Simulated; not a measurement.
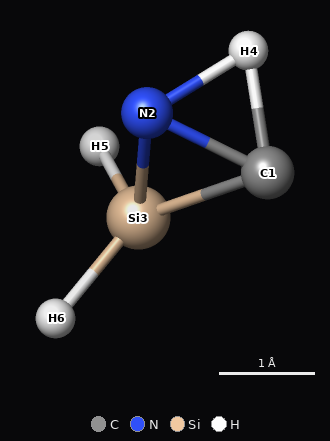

Figure 1. The structure as given in the input (ball-and-stick view, seen at a tilt; atoms are numbered from 1 in the order of the input). Bond lengths as drawn: C–H 1.30 Å, C–N 1.44 Å, C–Si 1.90 Å, H–N 1.29 Å, H–Si 1.44 Å and N–Si 1.85 Å.

# CH₃NSi: molecular dynamics (part 1 of 3)

System: CH₃NSi.
Method: RKS PBE0-D4/STO-3G.

It belongs to a series of runs on one base structure; here: dynamics from the highest image of the converged band. Figures and captions count atoms from 1; the log counts them from 0 in places.

The input:
```yaml
crystal:
  periodic: [false, false, false]
  atoms:
    - { symbol: C, position_ang: [-1.075588, -0.806416, 0.015306] }
    - { symbol: "N", position_ang: [0.279063, -1.021742, 0.444944] }
    - { symbol: Si, position_ang: [0.012457, 0.749051, -0.032885] }
    - { symbol: H, position_ang: [-0.229401, -1.577532, -0.604307] }
    - { symbol: H, position_ang: [0.922747, 1.136803, -1.082717] }
    - { symbol: H, position_ang: [0.132823, 1.455738, 1.213359] }
basis:
  gaussian: { orbitals: STO-3G }
hamiltonian:
  xc: pbe0
  dispersion: d4
md:
  timestep: 0.5
  n_steps: 200
  ensemble: nve
  temperature: 100.0
  initial_velocities: maxwell_boltzmann
  seed: 6463
```

Run on 1 thread of Arm Neoverse V2, 24 GiB of memory available, shared host.

Launch command:
```bash
dft run input.yaml --threads 1 --pin off --max-ram 2048MiB --backend cpu --events-out ev --progress --plain --runs-dir out
```

Output:
```
Engine: dft, aarch64-unknown-linux-gnu
Functional definition: PBE0
  parameter a = 0.25
  parameter kappa = 0.804
  parameter beta = 0.06672455060314922
  exchange = (1 - a)*pbe_x(kappa = kappa, mu = beta*pi^2/3) + a*exact_x
  correlation = pbe_c(beta = beta)
306 factors; integrals over basis functions are off by at most 1.2e-5 eV
mean field evaluation 1: about -10316.0426 eV, gradient 1.8e1 eV
mean field evaluation 2: about -10315.0407 eV, gradient 2.6e1 eV
mean field evaluation 4: about -10317.3599 eV, gradient 2.3e0 eV
mean field evaluation 8: about -10317.3550 eV, gradient 4.2e-2 eV
mean field -10317.35502311 eV, -379.1558037448 hartree, gradient 2.0e-5 eV, S^2 0.000000; 0 other end points of the search recorded, 0 dependent functions left out
the calculation of the forces begins
reference -10317.35503454 eV, -379.1558041650 hartree; 15, 15 occupied and 7, 7 virtual orbitals, 306 factors
md step     0: t =     0.00 fs  T =   100.0 K  F+E_penalty+E_count = -10317.43337560 eV  E_kin = 0.051704 eV  conserved = -10317.38167160 eV  (24 SCF iters)
these checks for a lower state are left out or cut short: starts, cluster_reference, orbital_swaps, neighbouring_geometries, increment
306 factors; integrals over basis functions are off by at most 1.2e-5 eV
mean field evaluation 16: about -10317.3769 eV, gradient 3.8e-1 eV
mean field -10317.35446807 eV, -379.1557833476 hartree, gradient 2.0e-5 eV, S^2 0.000000; 0 other end points of the search recorded, 0 dependent functions left out
the calculation of the forces begins
reference -10317.35447951 eV, -379.1557837680 hartree; 15, 15 occupied and 7, 7 virtual orbitals, 306 factors
md step     1: t =     0.50 fs  T =    98.8 K  F+E_penalty+E_count = -10317.43275618 eV  E_kin = 0.051100 eV  conserved = -10317.38165578 eV  (30 SCF iters)
[... from here on the SCF iterations and repeated set-up lines of each step are left out, up to the last step ...]
md step     2: t =     1.00 fs  T =    95.2 K  F+E_penalty+E_count = -10317.43084363 eV  E_kin = 0.049234 eV  conserved = -10317.38160965 eV  (30 SCF iters)
md step     3: t =     1.50 fs  T =    90.6 K  F+E_penalty+E_count = -10317.42837852 eV  E_kin = 0.046836 eV  conserved = -10317.38154294 eV  (30 SCF iters)
md step     4: t =     2.00 fs  T =    87.0 K  F+E_penalty+E_count = -10317.42642824 eV  E_kin = 0.044959 eV  conserved = -10317.38146935 eV  (30 SCF iters)
md step     5: t =     2.50 fs  T =    86.6 K  F+E_penalty+E_count = -10317.42617053 eV  E_kin = 0.044768 eV  conserved = -10317.38140300 eV  (30 SCF iters)
md step     6: t =     3.00 fs  T =    91.5 K  F+E_penalty+E_count = -10317.42867081 eV  E_kin = 0.047316 eV  conserved = -10317.38135467 eV  (30 SCF iters)
md step     7: t =     3.50 fs  T =   103.2 K  F+E_penalty+E_count = -10317.43471236 eV  E_kin = 0.053384 eV  conserved = -10317.38132874 eV  (30 SCF iters)
md step     8: t =     4.00 fs  T =   122.6 K  F+E_penalty+E_count = -10317.44472685 eV  E_kin = 0.063405 eV  conserved = -10317.38132190 eV  (29 SCF iters)
md step     9: t =     4.50 fs  T =   149.9 K  F+E_penalty+E_count = -10317.45884612 eV  E_kin = 0.077522 eV  conserved = -10317.38132432 eV  (29 SCF iters)
md step    10: t =     5.00 fs  T =   185.2 K  F+E_penalty+E_count = -10317.47706087 eV  E_kin = 0.095739 eV  conserved = -10317.38132192 eV  (29 SCF iters)
md step    11: t =     5.50 fs  T =   228.5 K  F+E_penalty+E_count = -10317.49944285 eV  E_kin = 0.118141 eV  conserved = -10317.38130202 eV  (29 SCF iters)
md step    12: t =     6.00 fs  T =   280.6 K  F+E_penalty+E_count = -10317.52635493 eV  E_kin = 0.145097 eV  conserved = -10317.38125793 eV  (29 SCF iters)
md step    13: t =     6.50 fs  T =   343.1 K  F+E_penalty+E_count = -10317.55857506 eV  E_kin = 0.177384 eV  conserved = -10317.38119070 eV  (29 SCF iters)
md step    14: t =     7.00 fs  T =   418.2 K  F+E_penalty+E_count = -10317.59730710 eV  E_kin = 0.216203 eV  conserved = -10317.38110451 eV  (29 SCF iters)
md step    15: t =     7.50 fs  T =   508.8 K  F+E_penalty+E_count = -10317.64409979 eV  E_kin = 0.263085 eV  conserved = -10317.38101486 eV  (28 SCF iters)
md step    16: t =     8.00 fs  T =   618.2 K  F+E_penalty+E_count = -10317.70060279 eV  E_kin = 0.319649 eV  conserved = -10317.38095392 eV  (24 SCF iters, 3 dispersion substeps)
md step    17: t =     8.50 fs  T =   748.9 K  F+E_penalty+E_count = -10317.76814998 eV  E_kin = 0.387202 eV  conserved = -10317.38094760 eV  (28 SCF iters, 3 dispersion substeps)
md step    18: t =     9.00 fs  T =   901.9 K  F+E_penalty+E_count = -10317.84732012 eV  E_kin = 0.466306 eV  conserved = -10317.38101404 eV  (27 SCF iters, 3 dispersion substeps)
md step    19: t =     9.50 fs  T =  1076.3 K  F+E_penalty+E_count = -10317.93764206 eV  E_kin = 0.556487 eV  conserved = -10317.38115505 eV  (27 SCF iters, 3 dispersion substeps)
md step    20: t =    10.00 fs  T =  1269.1 K  F+E_penalty+E_count = -10318.03753548 eV  E_kin = 0.656180 eV  conserved = -10317.38135530 eV  (27 SCF iters, 3 dispersion substeps)
md step    21: t =    10.50 fs  T =  1475.5 K  F+E_penalty+E_count = -10318.14450320 eV  E_kin = 0.762911 eV  conserved = -10317.38159172 eV  (27 SCF iters, 3 dispersion substeps)
md step    22: t =    11.00 fs  T =  1689.6 K  F+E_penalty+E_count = -10318.25545109 eV  E_kin = 0.873600 eV  conserved = -10317.38185071 eV  (27 SCF iters, 3 dispersion substeps)
md step    23: t =    11.50 fs  T =  1904.6 K  F+E_penalty+E_count = -10318.36690604 eV  E_kin = 0.984765 eV  conserved = -10317.38214087 eV  (26 SCF iters, 3 dispersion substeps)
md step    24: t =    12.00 fs  T =  2113.0 K  F+E_penalty+E_count = -10318.47499114 eV  E_kin = 1.092511 eV  conserved = -10317.38248025 eV  (27 SCF iters, 3 dispersion substeps)
md step    25: t =    12.50 fs  T =  2306.4 K  F+E_penalty+E_count = -10318.57534109 eV  E_kin = 1.192479 eV  conserved = -10317.38286233 eV  (26 SCF iters, 3 dispersion substeps)
md step    26: t =    13.00 fs  T =  2475.9 K  F+E_penalty+E_count = -10318.66338726 eV  E_kin = 1.280156 eV  conserved = -10317.38323089 eV  (27 SCF iters, 3 dispersion substeps)
md step    27: t =    13.50 fs  T =  2614.4 K  F+E_penalty+E_count = -10318.73526883 eV  E_kin = 1.351771 eV  conserved = -10317.38349745 eV  (28 SCF iters, 3 dispersion substeps)
md step    28: t =    14.00 fs  T =  2718.3 K  F+E_penalty+E_count = -10318.78907330 eV  E_kin = 1.405483 eV  conserved = -10317.38359068 eV  (27 SCF iters, 3 dispersion substeps)
md step    29: t =    14.50 fs  T =  2789.4 K  F+E_penalty+E_count = -10318.82572088 eV  E_kin = 1.442224 eV  conserved = -10317.38349690 eV  (28 SCF iters, 3 dispersion substeps)
md step    30: t =    15.00 fs  T =  2834.8 K  F+E_penalty+E_count = -10318.84896547 eV  E_kin = 1.465702 eV  conserved = -10317.38326393 eV  (28 SCF iters, 3 dispersion substeps)
md step    31: t =    15.50 fs  T =  2865.4 K  F+E_penalty+E_count = -10318.86451613 eV  E_kin = 1.481545 eV  conserved = -10317.38297117 eV  (27 SCF iters, 3 dispersion substeps)
md step    32: t =    16.00 fs  T =  2893.4 K  F+E_penalty+E_count = -10318.87871866 eV  E_kin = 1.496021 eV  conserved = -10317.38269725 eV  (27 SCF iters, 3 dispersion substeps)
md step    33: t =    16.50 fs  T =  2929.7 K  F+E_penalty+E_count = -10318.89728802 eV  E_kin = 1.514789 eV  conserved = -10317.38249936 eV  (26 SCF iters, 3 dispersion substeps)
md step    34: t =    17.00 fs  T =  2982.3 K  F+E_penalty+E_count = -10318.92439486 eV  E_kin = 1.541988 eV  conserved = -10317.38240727 eV  (24 SCF iters, 3 dispersion substeps)
md step    35: t =    17.50 fs  T =  3055.4 K  F+E_penalty+E_count = -10318.96218337 eV  E_kin = 1.579756 eV  conserved = -10317.38242778 eV  (27 SCF iters, 3 dispersion substeps)
md step    36: t =    18.00 fs  T =  3148.9 K  F+E_penalty+E_count = -10319.01065437 eV  E_kin = 1.628103 eV  conserved = -10317.38255175 eV  (26 SCF iters, 3 dispersion substeps)
md step    37: t =    18.50 fs  T =  3259.0 K  F+E_penalty+E_count = -10319.06780818 eV  E_kin = 1.685050 eV  conserved = -10317.38275785 eV  (27 SCF iters, 3 dispersion substeps)
md step    38: t =    19.00 fs  T =  3378.8 K  F+E_penalty+E_count = -10319.12998226 eV  E_kin = 1.746969 eV  conserved = -10317.38301359 eV  (27 SCF iters, 3 dispersion substeps)
md step    39: t =    19.50 fs  T =  3498.9 K  F+E_penalty+E_count = -10319.19236510 eV  E_kin = 1.809089 eV  conserved = -10317.38327645 eV  (26 SCF iters, 3 dispersion substeps)
md step    40: t =    20.00 fs  T =  3609.4 K  F+E_penalty+E_count = -10319.24967997 eV  E_kin = 1.866183 eV  conserved = -10317.38349676 eV  (27 SCF iters, 3 dispersion substeps)
md step    41: t =    20.50 fs  T =  3700.6 K  F+E_penalty+E_count = -10319.29699638 eV  E_kin = 1.913362 eV  conserved = -10317.38363408 eV  (26 SCF iters, 3 dispersion substeps)
md step    42: t =    21.00 fs  T =  3765.3 K  F+E_penalty+E_count = -10319.33048057 eV  E_kin = 1.946818 eV  conserved = -10317.38366254 eV  (26 SCF iters, 3 dispersion substeps)
md step    43: t =    21.50 fs  T =  3799.0 K  F+E_penalty+E_count = -10319.34785709 eV  E_kin = 1.964246 eV  conserved = -10317.38361112 eV  (26 SCF iters, 3 dispersion substeps)
md step    44: t =    22.00 fs  T =  3799.9 K  F+E_penalty+E_count = -10319.34825006 eV  E_kin = 1.964706 eV  conserved = -10317.38354455 eV  (26 SCF iters, 3 dispersion substeps)
md step    45: t =    22.50 fs  T =  3767.5 K  F+E_penalty+E_count = -10319.33149466 eV  E_kin = 1.947962 eV  conserved = -10317.38353310 eV  (26 SCF iters, 3 dispersion substeps)
md step    46: t =    23.00 fs  T =  3701.3 K  F+E_penalty+E_count = -10319.29733806 eV  E_kin = 1.913738 eV  conserved = -10317.38360002 eV  (26 SCF iters, 3 dispersion substeps)
md step    47: t =    23.50 fs  T =  3600.2 K  F+E_penalty+E_count = -10319.24516770 eV  E_kin = 1.861465 eV  conserved = -10317.38370231 eV  (26 SCF iters, 3 dispersion substeps)
md step    48: t =    24.00 fs  T =  3463.5 K  F+E_penalty+E_count = -10319.17452490 eV  E_kin = 1.790767 eV  conserved = -10317.38375836 eV  (26 SCF iters, 3 dispersion substeps)
md step    49: t =    24.50 fs  T =  3292.5 K  F+E_penalty+E_count = -10319.08604990 eV  E_kin = 1.702348 eV  conserved = -10317.38370147 eV  (26 SCF iters, 3 dispersion substeps)
md step    50: t =    25.00 fs  T =  3092.0 K  F+E_penalty+E_count = -10318.98218930 eV  E_kin = 1.598676 eV  conserved = -10317.38351343 eV  (27 SCF iters, 3 dispersion substeps)
md step    51: t =    25.50 fs  T =  2870.2 K  F+E_penalty+E_count = -10318.86723260 eV  E_kin = 1.484008 eV  conserved = -10317.38322463 eV  (27 SCF iters, 3 dispersion substeps)
md step    52: t =    26.00 fs  T =  2637.7 K  F+E_penalty+E_count = -10318.74670128 eV  E_kin = 1.363810 eV  conserved = -10317.38289153 eV  (27 SCF iters, 3 dispersion substeps)
md step    53: t =    26.50 fs  T =  2405.7 K  F+E_penalty+E_count = -10318.62640619 eV  E_kin = 1.243833 eV  conserved = -10317.38257315 eV  (24 SCF iters, 3 dispersion substeps)
md step    54: t =    27.00 fs  T =  2183.9 K  F+E_penalty+E_count = -10318.51149767 eV  E_kin = 1.129179 eV  conserved = -10317.38231897 eV  (27 SCF iters, 3 dispersion substeps)
md step    55: t =    27.50 fs  T =  1979.6 K  F+E_penalty+E_count = -10318.40568621 eV  E_kin = 1.023520 eV  conserved = -10317.38216603 eV  (27 SCF iters, 3 dispersion substeps)
md step    56: t =    28.00 fs  T =  1795.9 K  F+E_penalty+E_count = -10318.31069323 eV  E_kin = 0.928558 eV  conserved = -10317.38213549 eV  (27 SCF iters, 3 dispersion substeps)
md step    57: t =    28.50 fs  T =  1631.9 K  F+E_penalty+E_count = -10318.22598661 eV  E_kin = 0.843761 eV  conserved = -10317.38222564 eV  (27 SCF iters, 3 dispersion substeps)
md step    58: t =    29.00 fs  T =  1482.5 K  F+E_penalty+E_count = -10318.14893117 eV  E_kin = 0.766535 eV  conserved = -10317.38239577 eV  (27 SCF iters, 3 dispersion substeps)
md step    59: t =    29.50 fs  T =  1340.4 K  F+E_penalty+E_count = -10318.07557478 eV  E_kin = 0.693018 eV  conserved = -10317.38255672 eV  (28 SCF iters, 3 dispersion substeps)
md step    60: t =    30.00 fs  T =  1198.4 K  F+E_penalty+E_count = -10318.00218695 eV  E_kin = 0.619605 eV  conserved = -10317.38258200 eV  (28 SCF iters, 3 dispersion substeps)
md step    61: t =    30.50 fs  T =  1054.0 K  F+E_penalty+E_count = -10317.92730173 eV  E_kin = 0.544939 eV  conserved = -10317.38236322 eV  (27 SCF iters, 3 dispersion substeps)
md step    62: t =    31.00 fs  T =   912.0 K  F+E_penalty+E_count = -10317.85341341 eV  E_kin = 0.471523 eV  conserved = -10317.38188997 eV  (28 SCF iters, 3 dispersion substeps)
md step    63: t =    31.50 fs  T =   784.9 K  F+E_penalty+E_count = -10317.78711047 eV  E_kin = 0.405807 eV  conserved = -10317.38130304 eV  (28 SCF iters, 3 dispersion substeps)
md step    64: t =    32.00 fs  T =   688.6 K  F+E_penalty+E_count = -10317.73690287 eV  E_kin = 0.356054 eV  conserved = -10317.38084852 eV  (29 SCF iters, 3 dispersion substeps)
md step    65: t =    32.50 fs  T =   635.8 K  F+E_penalty+E_count = -10317.70947590 eV  E_kin = 0.328746 eV  conserved = -10317.38073025 eV  (29 SCF iters, 3 dispersion substeps)
md step    66: t =    33.00 fs  T =   629.7 K  F+E_penalty+E_count = -10317.70654750 eV  E_kin = 0.325573 eV  conserved = -10317.38097438 eV  (29 SCF iters, 3 dispersion substeps)
md step    67: t =    33.50 fs  T =   663.3 K  F+E_penalty+E_count = -10317.72435383 eV  E_kin = 0.342932 eV  conserved = -10317.38142178 eV  (29 SCF iters, 3 dispersion substeps)
md step    68: t =    34.00 fs  T =   723.5 K  F+E_penalty+E_count = -10317.75592719 eV  E_kin = 0.374078 eV  conserved = -10317.38184913 eV  (29 SCF iters, 3 dispersion substeps)
md step    69: t =    34.50 fs  T =   797.5 K  F+E_penalty+E_count = -10317.79445538 eV  E_kin = 0.412356 eV  conserved = -10317.38209896 eV  (29 SCF iters, 3 dispersion substeps)
md step    70: t =    35.00 fs  T =   877.4 K  F+E_penalty+E_count = -10317.83576236 eV  E_kin = 0.453630 eV  conserved = -10317.38213260 eV  (29 SCF iters, 3 dispersion substeps)
md step    71: t =    35.50 fs  T =   961.3 K  F+E_penalty+E_count = -10317.87903856 eV  E_kin = 0.497035 eV  conserved = -10317.38200358 eV  (25 SCF iters, 3 dispersion substeps)
md step    72: t =    36.00 fs  T =  1052.7 K  F+E_penalty+E_count = -10317.92611681 eV  E_kin = 0.544311 eV  conserved = -10317.38180553 eV  (29 SCF iters, 3 dispersion substeps)
md step    73: t =    36.50 fs  T =  1157.4 K  F+E_penalty+E_count = -10317.98005134 eV  E_kin = 0.598420 eV  conserved = -10317.38163182 eV  (29 SCF iters, 3 dispersion substeps)
md step    74: t =    37.00 fs  T =  1280.5 K  F+E_penalty+E_count = -10318.04364363 eV  E_kin = 0.662089 eV  conserved = -10317.38155446 eV  (30 SCF iters, 3 dispersion substeps)
md step    75: t =    37.50 fs  T =  1424.8 K  F+E_penalty+E_count = -10318.11827695 eV  E_kin = 0.736663 eV  conserved = -10317.38161422 eV  (30 SCF iters, 3 dispersion substeps)
md step    76: t =    38.00 fs  T =  1588.7 K  F+E_penalty+E_count = -10318.20322770 eV  E_kin = 0.821412 eV  conserved = -10317.38181588 eV  (30 SCF iters, 3 dispersion substeps)
md step    77: t =    38.50 fs  T =  1766.6 K  F+E_penalty+E_count = -10318.29554916 eV  E_kin = 0.913427 eV  conserved = -10317.38212192 eV  (30 SCF iters, 3 dispersion substeps)
md step    78: t =    39.00 fs  T =  1949.9 K  F+E_penalty+E_count = -10318.39061424 eV  E_kin = 1.008163 eV  conserved = -10317.38245148 eV  (29 SCF iters, 3 dispersion substeps)
md step    79: t =    39.50 fs  T =  2128.7 K  F+E_penalty+E_count = -10318.48330982 eV  E_kin = 1.100611 eV  conserved = -10317.38269860 eV  (29 SCF iters, 3 dispersion substeps)
md step    80: t =    40.00 fs  T =  2295.4 K  F+E_penalty+E_count = -10318.56958894 eV  E_kin = 1.186808 eV  conserved = -10317.38278137 eV  (27 SCF iters, 3 dispersion substeps)
md step    81: t =    40.50 fs  T =  2446.5 K  F+E_penalty+E_count = -10318.64766363 eV  E_kin = 1.264955 eV  conserved = -10317.38270849 eV  (28 SCF iters, 3 dispersion substeps)
md step    82: t =    41.00 fs  T =  2582.6 K  F+E_penalty+E_count = -10318.71793018 eV  E_kin = 1.335323 eV  conserved = -10317.38260724 eV  (28 SCF iters, 3 dispersion substeps)
md step    83: t =    41.50 fs  T =  2705.1 K  F+E_penalty+E_count = -10318.78129761 eV  E_kin = 1.398649 eV  conserved = -10317.38264826 eV  (27 SCF iters, 3 dispersion substeps)
md step    84: t =    42.00 fs  T =  2812.2 K  F+E_penalty+E_count = -10318.83695080 eV  E_kin = 1.454026 eV  conserved = -10317.38292481 eV  (28 SCF iters, 3 dispersion substeps)
md step    85: t =    42.50 fs  T =  2897.3 K  F+E_penalty+E_count = -10318.88135813 eV  E_kin = 1.498020 eV  conserved = -10317.38333857 eV  (27 SCF iters, 3 dispersion substeps)
md step    86: t =    43.00 fs  T =  2951.3 K  F+E_penalty+E_count = -10318.90965645 eV  E_kin = 1.525964 eV  conserved = -10317.38369203 eV  (28 SCF iters, 3 dispersion substeps)
md step    87: t =    43.50 fs  T =  2967.9 K  F+E_penalty+E_count = -10318.91836061 eV  E_kin = 1.534534 eV  conserved = -10317.38382620 eV  (28 SCF iters, 3 dispersion substeps)
```

Time and hardware: the PBE0-D4/STO-3G dynamics run behind this (6 atoms in its input) took 2.4 min of wall time on one thread of Arm Neoverse V2. The machine was shared with other jobs. The program was a development build.
